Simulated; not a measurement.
**Molecular dynamics of GeH₆S (part 1 of 4)**

System: GeH₆S.
Method: RKS PBE0-D4/def2-SVP.

It belongs to a series of runs on one base structure; here: dynamics from the highest image of the converged band. Figures and captions count atoms from 1; the log counts them from 0 in places.

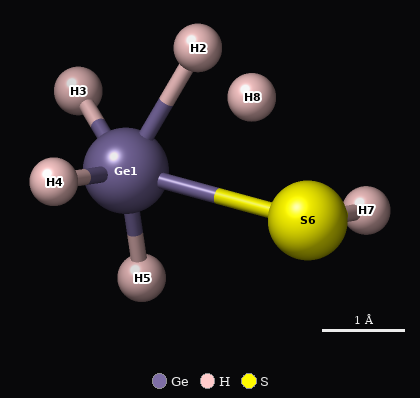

The input geometry (ball-and-stick view, seen at a tilt; atoms are numbered from 1 in the order of the input). Sticks mark near contacts. Bond lengths as drawn: Ge–H 1.53 to 1.84 Å, Ge–S 2.65 Å and H–S 1.35 Å.

### Key numbers

```csv
quantity,value
outcome,finished
mean temperature over the second half,2449 K
trajectory,"200 steps, 100 fs"
ensemble,nve
temperature in the input,300.0 K
time step,0.5 fs
potential energy (last step),−67428.6400 eV
mean-field energy (last step),−67428.5691 eV
largest force (length of the vector) (last step),4.360 eV/Å
hardware,"1 thread of Arm Neoverse V1, 24 GiB of memory available, shared host"
wall time,9.3 min
peak memory,0.18 GiB
```

### Remarks

So short a trajectory is not equilibrated.

### The input
```yaml
crystal:
  periodic: [false, false, false]
  atoms:
    - { symbol: Ge, position_ang: [-0.195909, 0.016426, -0.178457] }
    - { symbol: H, position_ang: [-0.216558, 0.210396, 1.654116] }
    - { symbol: H, position_ang: [1.236309, -0.518589, 0.102789] }
    - { symbol: H, position_ang: [-0.211286, 1.511259, -0.502106] }
    - { symbol: H, position_ang: [-0.718943, -0.881151, -1.323855] }
    - { symbol: S, position_ang: [-2.671159, -0.030645, 0.766786] }
    - { symbol: H, position_ang: [-2.591731, -1.357732, 1.012526] }
    - { symbol: H, position_ang: [-1.201226, 0.177236, 1.587101] }
basis:
  gaussian: { orbitals: def2-SVP }
hamiltonian:
  xc: pbe0
  dispersion: d4
md:
  timestep: 0.5
  n_steps: 200
  ensemble: nve
  temperature: 300.0
  initial_velocities: maxwell_boltzmann
  seed: 5790
```

Launched with:
```bash
dft run input.yaml --threads 1 --pin off --max-ram 2048MiB --backend cpu --events-out ev --progress --plain --runs-dir out
```

### Output
```
Engine: dft, aarch64-unknown-linux-gnu
Functional definition: PBE0
  parameter a = 0.25
  parameter kappa = 0.804
  parameter beta = 0.06672455060314922
  exchange = (1 - a)*pbe_x(kappa = kappa, mu = beta*pi^2/3) + a*exact_x
  correlation = pbe_c(beta = beta)
845 factors; integrals over basis functions are off by at most 5.7e-4 eV
mean field evaluation 1: about -67426.4766 eV, gradient 1.8e1 eV
mean field evaluation 2: about -67426.3337 eV, gradient 1.9e1 eV
mean field evaluation 4: about -67426.9976 eV, gradient 9.2e-1 eV
mean field evaluation 8: about -67426.9992 eV, gradient 7.0e-3 eV
mean field -67426.99917466 eV, -2477.8965160072 hartree, gradient 5.8e-5 eV, S^2 0.000000; 0 other end points of the search recorded, 0 dependent functions left out
the calculation of the forces begins
reference -67426.99919883 eV, -2477.8965168953 hartree; 27, 27 occupied and 53, 53 virtual orbitals, 845 factors
md step     0: t =     0.00 fs  T =   300.0 K  F+E_penalty+E_count = -67427.11436593 eV  E_kin = 0.232668 eV  conserved = -67426.88169793 eV  (22 SCF iters)
these checks for a lower state are left out or cut short: starts, cluster_reference, orbital_swaps, neighbouring_geometries, increment
845 factors; integrals over basis functions are off by at most 6.1e-4 eV
mean field evaluation 16: about -67426.9943 eV, gradient 2.1e-2 eV
mean field -67426.99425925 eV, -2477.8963353692 hartree, gradient 5.4e-5 eV, S^2 0.000000; 0 other end points of the search recorded, 0 dependent functions left out
the calculation of the forces begins
reference -67426.99428353 eV, -2477.8963362614 hartree; 27, 27 occupied and 53, 53 virtual orbitals, 845 factors
md step     1: t =     0.50 fs  T =   295.6 K  F+E_penalty+E_count = -67427.11094632 eV  E_kin = 0.229290 eV  conserved = -67426.88165611 eV  (25 SCF iters)
[... from here on the SCF iterations and repeated set-up lines of each step are left out, up to the last step ...]
md step     2: t =     1.00 fs  T =   282.0 K  F+E_penalty+E_count = -67427.10025273 eV  E_kin = 0.218677 eV  conserved = -67426.88157556 eV  (25 SCF iters)
md step     3: t =     1.50 fs  T =   260.7 K  F+E_penalty+E_count = -67427.08360635 eV  E_kin = 0.202157 eV  conserved = -67426.88144929 eV  (25 SCF iters)
md step     4: t =     2.00 fs  T =   234.3 K  F+E_penalty+E_count = -67427.06301670 eV  E_kin = 0.181725 eV  conserved = -67426.88129174 eV  (25 SCF iters)
md step     5: t =     2.50 fs  T =   206.0 K  F+E_penalty+E_count = -67427.04091665 eV  E_kin = 0.159778 eV  conserved = -67426.88113824 eV  (24 SCF iters)
md step     6: t =     3.00 fs  T =   178.8 K  F+E_penalty+E_count = -67427.01965917 eV  E_kin = 0.138639 eV  conserved = -67426.88101994 eV  (24 SCF iters)
md step     7: t =     3.50 fs  T =   154.9 K  F+E_penalty+E_count = -67427.00106551 eV  E_kin = 0.120114 eV  conserved = -67426.88095110 eV  (24 SCF iters)
md step     8: t =     4.00 fs  T =   135.7 K  F+E_penalty+E_count = -67426.98620568 eV  E_kin = 0.105276 eV  conserved = -67426.88092986 eV  (24 SCF iters)
md step     9: t =     4.50 fs  T =   121.8 K  F+E_penalty+E_count = -67426.97541708 eV  E_kin = 0.094473 eV  conserved = -67426.88094386 eV  (24 SCF iters)
md step    10: t =     5.00 fs  T =   112.8 K  F+E_penalty+E_count = -67426.96848704 eV  E_kin = 0.087510 eV  conserved = -67426.88097678 eV  (24 SCF iters)
md step    11: t =     5.50 fs  T =   108.2 K  F+E_penalty+E_count = -67426.96490232 eV  E_kin = 0.083889 eV  conserved = -67426.88101339 eV  (24 SCF iters)
md step    12: t =     6.00 fs  T =   107.1 K  F+E_penalty+E_count = -67426.96408166 eV  E_kin = 0.083038 eV  conserved = -67426.88104402 eV  (24 SCF iters)
md step    13: t =     6.50 fs  T =   108.9 K  F+E_penalty+E_count = -67426.96553572 eV  E_kin = 0.084472 eV  conserved = -67426.88106368 eV  (24 SCF iters)
md step    14: t =     7.00 fs  T =   113.3 K  F+E_penalty+E_count = -67426.96894888 eV  E_kin = 0.087877 eV  conserved = -67426.88107155 eV  (24 SCF iters)
md step    15: t =     7.50 fs  T =   120.1 K  F+E_penalty+E_count = -67426.97419874 eV  E_kin = 0.093130 eV  conserved = -67426.88106827 eV  (24 SCF iters)
md step    16: t =     8.00 fs  T =   129.3 K  F+E_penalty+E_count = -67426.98134569 eV  E_kin = 0.100291 eV  conserved = -67426.88105489 eV  (24 SCF iters)
md step    17: t =     8.50 fs  T =   141.3 K  F+E_penalty+E_count = -67426.99061489 eV  E_kin = 0.109582 eV  conserved = -67426.88103247 eV  (24 SCF iters)
md step    18: t =     9.00 fs  T =   156.5 K  F+E_penalty+E_count = -67427.00238007 eV  E_kin = 0.121378 eV  conserved = -67426.88100158 eV  (24 SCF iters)
md step    19: t =     9.50 fs  T =   175.6 K  F+E_penalty+E_count = -67427.01715059 eV  E_kin = 0.136188 eV  conserved = -67426.88096298 eV  (24 SCF iters)
md step    20: t =    10.00 fs  T =   199.4 K  F+E_penalty+E_count = -67427.03556235 eV  E_kin = 0.154648 eV  conserved = -67426.88091467 eV  (24 SCF iters)
md step    21: t =    10.50 fs  T =   228.9 K  F+E_penalty+E_count = -67427.05840798 eV  E_kin = 0.177561 eV  conserved = -67426.88084669 eV  (24 SCF iters)
md step    22: t =    11.00 fs  T =   265.6 K  F+E_penalty+E_count = -67427.08675949 eV  E_kin = 0.206011 eV  conserved = -67426.88074806 eV  (24 SCF iters)
md step    23: t =    11.50 fs  T =   311.3 K  F+E_penalty+E_count = -67427.12207956 eV  E_kin = 0.241440 eV  conserved = -67426.88063969 eV  (24 SCF iters)
md step    24: t =    12.00 fs  T =   368.0 K  F+E_penalty+E_count = -67427.16598420 eV  E_kin = 0.285412 eV  conserved = -67426.88057221 eV  (23 SCF iters)
md step    25: t =    12.50 fs  T =   437.3 K  F+E_penalty+E_count = -67427.21968987 eV  E_kin = 0.339119 eV  conserved = -67426.88057073 eV  (23 SCF iters)
md step    26: t =    13.00 fs  T =   519.6 K  F+E_penalty+E_count = -67427.28362279 eV  E_kin = 0.402983 eV  conserved = -67426.88063970 eV  (23 SCF iters, 3 dispersion substeps)
md step    27: t =    13.50 fs  T =   614.0 K  F+E_penalty+E_count = -67427.35704272 eV  E_kin = 0.476197 eV  conserved = -67426.88084607 eV  (23 SCF iters, 3 dispersion substeps)
md step    28: t =    14.00 fs  T =   717.1 K  F+E_penalty+E_count = -67427.43740048 eV  E_kin = 0.556144 eV  conserved = -67426.88125610 eV  (23 SCF iters, 3 dispersion substeps)
md step    29: t =    14.50 fs  T =   822.1 K  F+E_penalty+E_count = -67427.51947066 eV  E_kin = 0.637558 eV  conserved = -67426.88191229 eV  (22 SCF iters, 3 dispersion substeps)
md step    30: t =    15.00 fs  T =   918.1 K  F+E_penalty+E_count = -67427.59482818 eV  E_kin = 0.712047 eV  conserved = -67426.88278107 eV  (23 SCF iters, 3 dispersion substeps)
md step    31: t =    15.50 fs  T =   991.2 K  F+E_penalty+E_count = -67427.65245655 eV  E_kin = 0.768762 eV  conserved = -67426.88369500 eV  (23 SCF iters, 3 dispersion substeps)
md step    32: t =    16.00 fs  T =  1027.6 K  F+E_penalty+E_count = -67427.68129899 eV  E_kin = 0.796961 eV  conserved = -67426.88433807 eV  (22 SCF iters, 3 dispersion substeps)
md step    33: t =    16.50 fs  T =  1019.4 K  F+E_penalty+E_count = -67427.67490806 eV  E_kin = 0.790587 eV  conserved = -67426.88432126 eV  (22 SCF iters, 3 dispersion substeps)
md step    34: t =    17.00 fs  T =   971.6 K  F+E_penalty+E_count = -67427.63690610 eV  E_kin = 0.753508 eV  conserved = -67426.88339846 eV  (22 SCF iters, 3 dispersion substeps)
md step    35: t =    17.50 fs  T =   905.7 K  F+E_penalty+E_count = -67427.58411471 eV  E_kin = 0.702390 eV  conserved = -67426.88172441 eV  (22 SCF iters, 3 dispersion substeps)
md step    36: t =    18.00 fs  T =   855.9 K  F+E_penalty+E_count = -67427.54374573 eV  E_kin = 0.663806 eV  conserved = -67426.87993930 eV  (23 SCF iters, 3 dispersion substeps)
md step    37: t =    18.50 fs  T =   857.2 K  F+E_penalty+E_count = -67427.54369268 eV  E_kin = 0.664798 eV  conserved = -67426.87889504 eV  (22 SCF iters, 3 dispersion substeps)
md step    38: t =    19.00 fs  T =   929.5 K  F+E_penalty+E_count = -67427.60003573 eV  E_kin = 0.720900 eV  conserved = -67426.87913534 eV  (22 SCF iters, 3 dispersion substeps)
md step    39: t =    19.50 fs  T =  1068.5 K  F+E_penalty+E_count = -67427.70920138 eV  E_kin = 0.828664 eV  conserved = -67426.88053696 eV  (23 SCF iters, 3 dispersion substeps)
md step    40: t =    20.00 fs  T =  1247.3 K  F+E_penalty+E_count = -67427.84979624 eV  E_kin = 0.967369 eV  conserved = -67426.88242768 eV  (22 SCF iters, 3 dispersion substeps)
md step    41: t =    20.50 fs  T =  1429.2 K  F+E_penalty+E_count = -67427.99247425 eV  E_kin = 1.108433 eV  conserved = -67426.88404148 eV  (21 SCF iters, 3 dispersion substeps)
md step    42: t =    21.00 fs  T =  1581.4 K  F+E_penalty+E_count = -67428.11137522 eV  E_kin = 1.226456 eV  conserved = -67426.88491957 eV  (22 SCF iters, 3 dispersion substeps)
md step    43: t =    21.50 fs  T =  1684.3 K  F+E_penalty+E_count = -67428.19129969 eV  E_kin = 1.306289 eV  conserved = -67426.88501030 eV  (22 SCF iters, 3 dispersion substeps)
md step    44: t =    22.00 fs  T =  1733.5 K  F+E_penalty+E_count = -67428.22894383 eV  E_kin = 1.344417 eV  conserved = -67426.88452685 eV  (23 SCF iters, 3 dispersion substeps)
md step    45: t =    22.50 fs  T =  1735.9 K  F+E_penalty+E_count = -67428.23004294 eV  E_kin = 1.346286 eV  conserved = -67426.88375712 eV  (22 SCF iters, 3 dispersion substeps)
md step    46: t =    23.00 fs  T =  1704.9 K  F+E_penalty+E_count = -67428.20518737 eV  E_kin = 1.322253 eV  conserved = -67426.88293401 eV  (22 SCF iters, 3 dispersion substeps)
md step    47: t =    23.50 fs  T =  1655.7 K  F+E_penalty+E_count = -67428.16625631 eV  E_kin = 1.284056 eV  conserved = -67426.88220037 eV  (23 SCF iters, 3 dispersion substeps)
md step    48: t =    24.00 fs  T =  1602.1 K  F+E_penalty+E_count = -67428.12413828 eV  E_kin = 1.242521 eV  conserved = -67426.88161741 eV  (22 SCF iters, 3 dispersion substeps)
md step    49: t =    24.50 fs  T =  1555.6 K  F+E_penalty+E_count = -67428.08762481 eV  E_kin = 1.206424 eV  conserved = -67426.88120043 eV  (23 SCF iters, 3 dispersion substeps)
md step    50: t =    25.00 fs  T =  1524.2 K  F+E_penalty+E_count = -67428.06304561 eV  E_kin = 1.182101 eV  conserved = -67426.88094456 eV  (23 SCF iters, 3 dispersion substeps)
md step    51: t =    25.50 fs  T =  1513.0 K  F+E_penalty+E_count = -67428.05425253 eV  E_kin = 1.173412 eV  conserved = -67426.88084008 eV  (22 SCF iters, 3 dispersion substeps)
md step    52: t =    26.00 fs  T =  1523.8 K  F+E_penalty+E_count = -67428.06269932 eV  E_kin = 1.181820 eV  conserved = -67426.88087936 eV  (22 SCF iters, 3 dispersion substeps)
md step    53: t =    26.50 fs  T =  1555.6 K  F+E_penalty+E_count = -67428.08752988 eV  E_kin = 1.206473 eV  conserved = -67426.88105678 eV  (22 SCF iters, 3 dispersion substeps)
md step    54: t =    27.00 fs  T =  1604.5 K  F+E_penalty+E_count = -67428.12571881 eV  E_kin = 1.244368 eV  conserved = -67426.88135130 eV  (22 SCF iters, 3 dispersion substeps)
md step    55: t =    27.50 fs  T =  1664.3 K  F+E_penalty+E_count = -67428.17245392 eV  E_kin = 1.290740 eV  conserved = -67426.88171381 eV  (22 SCF iters, 3 dispersion substeps)
md step    56: t =    28.00 fs  T =  1727.7 K  F+E_penalty+E_count = -67428.22197573 eV  E_kin = 1.339928 eV  conserved = -67426.88204744 eV  (22 SCF iters, 3 dispersion substeps)
md step    57: t =    28.50 fs  T =  1788.2 K  F+E_penalty+E_count = -67428.26905865 eV  E_kin = 1.386834 eV  conserved = -67426.88222466 eV  (22 SCF iters, 3 dispersion substeps)
md step    58: t =    29.00 fs  T =  1842.3 K  F+E_penalty+E_count = -67428.31092321 eV  E_kin = 1.428788 eV  conserved = -67426.88213514 eV  (21 SCF iters, 3 dispersion substeps)
md step    59: t =    29.50 fs  T =  1891.6 K  F+E_penalty+E_count = -67428.34881388 eV  E_kin = 1.467039 eV  conserved = -67426.88177445 eV  (21 SCF iters, 3 dispersion substeps)
md step    60: t =    30.00 fs  T =  1942.6 K  F+E_penalty+E_count = -67428.38793745 eV  E_kin = 1.506605 eV  conserved = -67426.88133202 eV  (23 SCF iters, 3 dispersion substeps)
md step    61: t =    30.50 fs  T =  2003.0 K  F+E_penalty+E_count = -67428.43462249 eV  E_kin = 1.553457 eV  conserved = -67426.88116578 eV  (21 SCF iters, 3 dispersion substeps)
md step    62: t =    31.00 fs  T =  2075.4 K  F+E_penalty+E_count = -67428.49119234 eV  E_kin = 1.609593 eV  conserved = -67426.88159907 eV  (21 SCF iters, 3 dispersion substeps)
md step    63: t =    31.50 fs  T =  2151.7 K  F+E_penalty+E_count = -67428.55144514 eV  E_kin = 1.668772 eV  conserved = -67426.88267322 eV  (21 SCF iters, 3 dispersion substeps)
md step    64: t =    32.00 fs  T =  2212.9 K  F+E_penalty+E_count = -67428.60027784 eV  E_kin = 1.716224 eV  conserved = -67426.88405351 eV  (21 SCF iters, 3 dispersion substeps)
md step    65: t =    32.50 fs  T =  2235.1 K  F+E_penalty+E_count = -67428.61867591 eV  E_kin = 1.733489 eV  conserved = -67426.88518684 eV  (21 SCF iters, 3 dispersion substeps)
md step    66: t =    33.00 fs  T =  2200.1 K  F+E_penalty+E_count = -67428.59187419 eV  E_kin = 1.706324 eV  conserved = -67426.88555024 eV  (22 SCF iters, 3 dispersion substeps)
md step    67: t =    33.50 fs  T =  2104.5 K  F+E_penalty+E_count = -67428.51704340 eV  E_kin = 1.632189 eV  conserved = -67426.88485396 eV  (22 SCF iters, 3 dispersion substeps)
md step    68: t =    34.00 fs  T =  1965.3 K  F+E_penalty+E_count = -67428.40737530 eV  E_kin = 1.524193 eV  conserved = -67426.88318274 eV  (23 SCF iters, 3 dispersion substeps)
md step    69: t =    34.50 fs  T =  1817.1 K  F+E_penalty+E_count = -67428.29036340 eV  E_kin = 1.409286 eV  conserved = -67426.88107781 eV  (22 SCF iters, 3 dispersion substeps)
md step    70: t =    35.00 fs  T =  1701.9 K  F+E_penalty+E_count = -67428.19930448 eV  E_kin = 1.319903 eV  conserved = -67426.87940162 eV  (23 SCF iters, 3 dispersion substeps)
md step    71: t =    35.50 fs  T =  1652.3 K  F+E_penalty+E_count = -67428.16033920 eV  E_kin = 1.281450 eV  conserved = -67426.87888919 eV  (22 SCF iters, 3 dispersion substeps)
md step    72: t =    36.00 fs  T =  1678.8 K  F+E_penalty+E_count = -67428.18164544 eV  E_kin = 1.301990 eV  conserved = -67426.87965588 eV  (22 SCF iters, 3 dispersion substeps)
md step    73: t =    36.50 fs  T =  1767.1 K  F+E_penalty+E_count = -67428.25167222 eV  E_kin = 1.370524 eV  conserved = -67426.88114790 eV  (23 SCF iters, 3 dispersion substeps)
md step    74: t =    37.00 fs  T =  1888.3 K  F+E_penalty+E_count = -67428.34710838 eV  E_kin = 1.464515 eV  conserved = -67426.88259341 eV  (22 SCF iters, 3 dispersion substeps)
md step    75: t =    37.50 fs  T =  2012.5 K  F+E_penalty+E_count = -67428.44431629 eV  E_kin = 1.560824 eV  conserved = -67426.88349223 eV  (22 SCF iters, 3 dispersion substeps)
md step    76: t =    38.00 fs  T =  2119.0 K  F+E_penalty+E_count = -67428.52716720 eV  E_kin = 1.643404 eV  conserved = -67426.88376331 eV  (23 SCF iters, 3 dispersion substeps)
md step    77: t =    38.50 fs  T =  2198.7 K  F+E_penalty+E_count = -67428.58880708 eV  E_kin = 1.705202 eV  conserved = -67426.88360486 eV  (21 SCF iters, 3 dispersion substeps)
md step    78: t =    39.00 fs  T =  2251.1 K  F+E_penalty+E_count = -67428.62915832 eV  E_kin = 1.745876 eV  conserved = -67426.88328219 eV  (22 SCF iters, 3 dispersion substeps)
md step    79: t =    39.50 fs  T =  2279.8 K  F+E_penalty+E_count = -67428.65114391 eV  E_kin = 1.768149 eV  conserved = -67426.88299520 eV  (22 SCF iters, 3 dispersion substeps)
md step    80: t =    40.00 fs  T =  2288.5 K  F+E_penalty+E_count = -67428.65769269 eV  E_kin = 1.774862 eV  conserved = -67426.88283051 eV  (22 SCF iters, 3 dispersion substeps)
md step    81: t =    40.50 fs  T =  2279.1 K  F+E_penalty+E_count = -67428.65035095 eV  E_kin = 1.767586 eV  conserved = -67426.88276491 eV  (22 SCF iters, 3 dispersion substeps)
md step    82: t =    41.00 fs  T =  2252.4 K  F+E_penalty+E_count = -67428.62955206 eV  E_kin = 1.746866 eV  conserved = -67426.88268605 eV  (21 SCF iters, 3 dispersion substeps)
md step    83: t =    41.50 fs  T =  2209.7 K  F+E_penalty+E_count = -67428.59622107 eV  E_kin = 1.713783 eV  conserved = -67426.88243786 eV  (21 SCF iters, 3 dispersion substeps)
md step    84: t =    42.00 fs  T =  2156.0 K  F+E_penalty+E_count = -67428.55398850 eV  E_kin = 1.672088 eV  conserved = -67426.88190098 eV  (23 SCF iters, 3 dispersion substeps)
md step    85: t =    42.50 fs  T =  2101.3 K  F+E_penalty+E_count = -67428.51079957 eV  E_kin = 1.629699 eV  conserved = -67426.88110050 eV  (24 SCF iters, 3 dispersion substeps)
md step    86: t =    43.00 fs  T =  2060.6 K  F+E_penalty+E_count = -67428.47840753 eV  E_kin = 1.598141 eV  conserved = -67426.88026660 eV  (23 SCF iters, 3 dispersion substeps)
md step    87: t =    43.50 fs  T =  2049.1 K  F+E_penalty+E_count = -67428.46895475 eV  E_kin = 1.589198 eV  conserved = -67426.87975725 eV  (21 SCF iters, 3 dispersion substeps)
md step    88: t =    44.00 fs  T =  2075.9 K  F+E_penalty+E_count = -67428.48983586 eV  E_kin = 1.610000 eV  conserved = -67426.87983548 eV  (22 SCF iters, 3 dispersion substeps)
md step    89: t =    44.50 fs  T =  2139.7 K  F+E_penalty+E_count = -67428.53996526 eV  E_kin = 1.659490 eV  conserved = -67426.88047567 eV  (22 SCF iters, 3 dispersion substeps)
md step    90: t =    45.00 fs  T =  2229.0 K  F+E_penalty+E_count = -67428.61010549 eV  E_kin = 1.728714 eV  conserved = -67426.88139137 eV  (21 SCF iters, 3 dispersion substeps)
md step    91: t =    45.50 fs  T =  2326.9 K  F+E_penalty+E_count = -67428.68690098 eV  E_kin = 1.804651 eV  conserved = -67426.88224998 eV  (23 SCF iters, 3 dispersion substeps)
md step    92: t =    46.00 fs  T =  2417.3 K  F+E_penalty+E_count = -67428.75766700 eV  E_kin = 1.874799 eV  conserved = -67426.88286751 eV  (23 SCF iters, 3 dispersion substeps)
md step    93: t =    46.50 fs  T =  2488.4 K  F+E_penalty+E_count = -67428.81318318 eV  E_kin = 1.929937 eV  conserved = -67426.88324583 eV  (22 SCF iters, 3 dispersion substeps)
md step    94: t =    47.00 fs  T =  2532.9 K  F+E_penalty+E_count = -67428.84787052 eV  E_kin = 1.964387 eV  conserved = -67426.88348373 eV  (23 SCF iters, 3 dispersion substeps)
md step    95: t =    47.50 fs  T =  2546.3 K  F+E_penalty+E_count = -67428.85849896 eV  E_kin = 1.974825 eV  conserved = -67426.88367413 eV  (22 SCF iters, 3 dispersion substeps)
md step    96: t =    48.00 fs  T =  2526.0 K  F+E_penalty+E_count = -67428.84292780 eV  E_kin = 1.959096 eV  conserved = -67426.88383214 eV  (25 SCF iters, 3 dispersion substeps)
md step    97: t =    48.50 fs  T =  2470.5 K  F+E_penalty+E_count = -67428.79993222 eV  E_kin = 1.916056 eV  conserved = -67426.88387587 eV  (25 SCF iters, 3 dispersion substeps)
md step    98: t =    49.00 fs  T =  2381.3 K  F+E_penalty+E_count = -67428.73044840 eV  E_kin = 1.846807 eV  conserved = -67426.88364185 eV  (25 SCF iters, 3 dispersion substeps)
md step    99: t =    49.50 fs  T =  2265.4 K  F+E_penalty+E_count = -67428.63990255 eV  E_kin = 1.756939 eV  conserved = -67426.88296341 eV  (24 SCF iters, 3 dispersion substeps)
```
